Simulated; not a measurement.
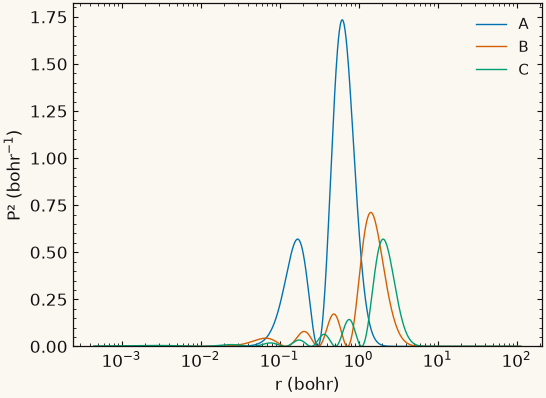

The radial probability densities P² (large components) of 7s, 6d5/2 and 5f7/2. A is 5f7/2; B is 6d5/2; C is 7s. 5f7/2: outer maximum at 0.621 bohr, ⟨r⟩ = 0.720 bohr, 1 node, eigenvalue −71.8 eV; 6d5/2: outer maximum at 1.43 bohr, ⟨r⟩ = 1.80 bohr, 3 nodes, eigenvalue −9.56 eV; 7s: outer maximum at 2.05 bohr, ⟨r⟩ = 2.40 bohr, 6 nodes, eigenvalue −11.8 eV.

## Atomic calculation for Cn

System: atomic copernicium (Cn) in the configuration [Xe] 4f14 5d10 5f14 6s2 6p5.75 6d10 6f0.25 7s2 (6p1/2: 2, 6p3/2: 3.75, 6f5/2: 0.25).
Method: Dirac Kohn-Sham, LDA (Slater exchange, Perdew-Zunger correlation), spin-unpolarised, spherical densities, point nucleus (the in-house radial solver).

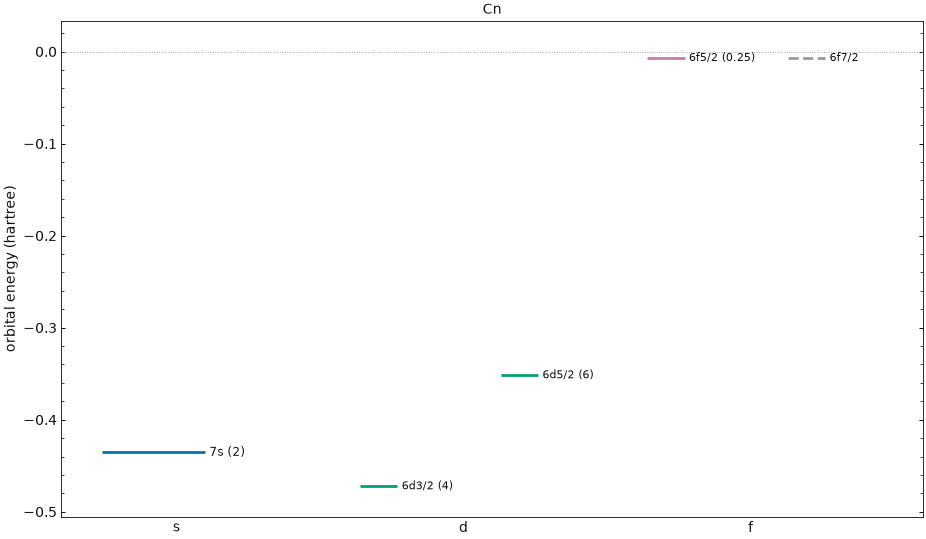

The outer levels are drawn by angular momentum (occupations in brackets, the lower j at the left of each column, empty levels dashed). The highest occupied level is 6f5/2 at −0.00670 hartree. From the top down the occupied levels run 6f5/2 (−0.00670 hartree), 6d5/2 (−0.351 hartree), 7s (−0.435 hartree), 6d3/2 (−0.472 hartree). The lowest empty level drawn is 6f7/2 at −0.00670 hartree. Spin-orbit splittings: 6f 6.27×10⁻¹⁰ hartree, 6d 0.121 hartree. The open 6p shell lies under a filled one.

Input and output of the run follow.

**Input**
```
Z 112
configuration [Hg] 5f14 6p5.75 6d10 7s2 6f0.25
relativity Dirac
functional lda,pz
spin unpolarised
j_filling energy
nucleus point
c 137.035999084
```

Energies in input and log are in hartree, lengths in bohr.

The run was one of a batch that the task file lists, launched with:
```bash
python <driver script> task.json out
```

**Output**
```
1s1/2   1   2.0000       -7086.11327770
2s1/2   1   2.0000       -1440.16026998
2p1/2   1   2.0000       -1394.53799613
2p3/2   1   4.0000        -994.12159981
3s1/2   1   2.0000        -385.25513686
3p1/2   1   2.0000        -365.15643061
3p3/2   1   4.0000        -268.31161380
3d3/2   1   4.0000        -240.27247937
3d5/2   1   6.0000        -223.83688779
4s1/2   1   2.0000        -109.80137616
4p1/2   1   2.0000        -100.39622561
4p3/2   1   4.0000         -72.81514081
4d3/2   1   4.0000         -59.20143730
4d5/2   1   6.0000         -54.78126676
4f5/2   1   6.0000         -36.89927037
4f7/2   1   8.0000         -35.59941402
5s1/2   1   2.0000         -28.41332729
5p1/2   1   2.0000         -24.29857289
5p3/2   1   4.0000         -16.37605093
5d3/2   1   4.0000         -10.68258711
5d5/2   1   6.0000          -9.57137019
5f5/2   1   6.0000          -2.86948813
5f7/2   1   8.0000          -2.63699832
6s1/2   1   2.0000          -5.13010276
6p1/2   1   2.0000          -3.67381505
6p3/2   1   3.7500          -2.03632201
6d3/2   1   4.0000          -0.47216794
6d5/2   1   6.0000          -0.35149225
7s1/2   1   2.0000          -0.43537932
6f5/2   1   0.2500          -0.00669811
6f7/2   1   0.0000          -0.00669811
Etot -47500.31539356693
Ekin 69554.19312919947
Encl -133277.5204576656
Eh 16905.63081174155
Exc -682.6188768423353
err 6.698285578690814e-10
it 21
```

**Orbitals**

```tsv
orbital	occupation	energy (eV)	⟨r⟩ (bohr)	outer maximum (bohr)
1s	2	−192823.0	0.009725	0.00519
2s	2	−39188.8	0.03998	0.0344
2p1/2	2	−37947.3	0.03116	0.0225
2p3/2	4	−27051.4	0.04462	0.0346
3s	2	−10483.3	0.1062	0.0993
3p1/2	2	−9936.4	0.09852	0.0905
3p3/2	4	−7301.1	0.1225	0.114
3d3/2	4	−6538.1	0.1044	0.0861
3d5/2	6	−6090.9	0.1109	0.0918
4s	2	−2987.8	0.2283	0.220
4p1/2	2	−2731.9	0.2244	0.215
4p3/2	4	−1981.4	0.2684	0.258
4d3/2	4	−1611.0	0.2597	0.244
4d5/2	6	−1490.7	0.2713	0.255
4f5/2	6	−1004.1	0.2505	0.208
4f7/2	8	−968.709	0.2559	0.213
5s	2	−773.166	0.4516	0.439
5p1/2	2	−661.198	0.4602	0.444
5p3/2	4	−445.615	0.5469	0.525
5d3/2	4	−290.688	0.5784	0.542
5d5/2	6	−260.450	0.6043	0.565
6s	2	−139.597	0.9252	0.870
6p1/2	2	−99.970	0.9911	0.917
5f5/2	6	−78.083	0.7032	0.609
5f7/2	8	−71.756	0.7203	0.621
6p3/2	3.75	−55.411	1.229	1.11
6d3/2	4	−12.848	1.646	1.34
7s	2	−11.847	2.397	2.05
6d5/2	6	−9.565	1.795	1.43
6f5/2	0.25	−0.182	39.63	38.4
6f7/2	0	−0.182	39.63	38.4
```

**Slater integrals of the outer shells (hartree)**

```csv
integral,value
"F0(6f5/2,6f5/2)",0.0231
"F2(6f5/2,6f5/2)",0.0151
"F4(6f5/2,6f5/2)",0.0109
"F6(6f5/2,6f5/2)",0.0084
"F0(6f5/2,6d5/2)",0.0266
"F2(6f5/2,6d5/2)",0.0001
"F4(6f5/2,6d5/2)",0.0000
"G1(6f5/2,6d5/2)",0.0000
"G3(6f5/2,6d5/2)",0.0000
"G5(6f5/2,6d5/2)",0.0000
"F0(6f5/2,7s1/2)",0.0266
"G3(6f5/2,7s1/2)",0.0000
"F0(6f5/2,6d3/2)",0.0266
"F2(6f5/2,6d3/2)",0.0001
"F4(6f5/2,6d3/2)",0.0000
"G1(6f5/2,6d3/2)",0.0000
"G3(6f5/2,6d3/2)",0.0000
"G5(6f5/2,6d3/2)",0.0000
"F0(6f5/2,6f7/2)",0.0231
"F2(6f5/2,6f7/2)",0.0151
```

**Results in brief**

```
                       quantity                      value
                        outcome                  converged
                   total energy        −47500.3154 hartree
                 kinetic energy         69554.1931 hartree
        electron–nucleus energy       −133277.5205 hartree
                 Hartree energy         16905.6308 hartree
    exchange–correlation energy        −682.618877 hartree
radius at density 0.001 e/bohr³                  4.22 bohr
                 SCF iterations                         21
                       hardware  1 CPU thread, shared host
```

Run time: the run behind this took 0.42 s (wall time) on one thread (processor not recorded).
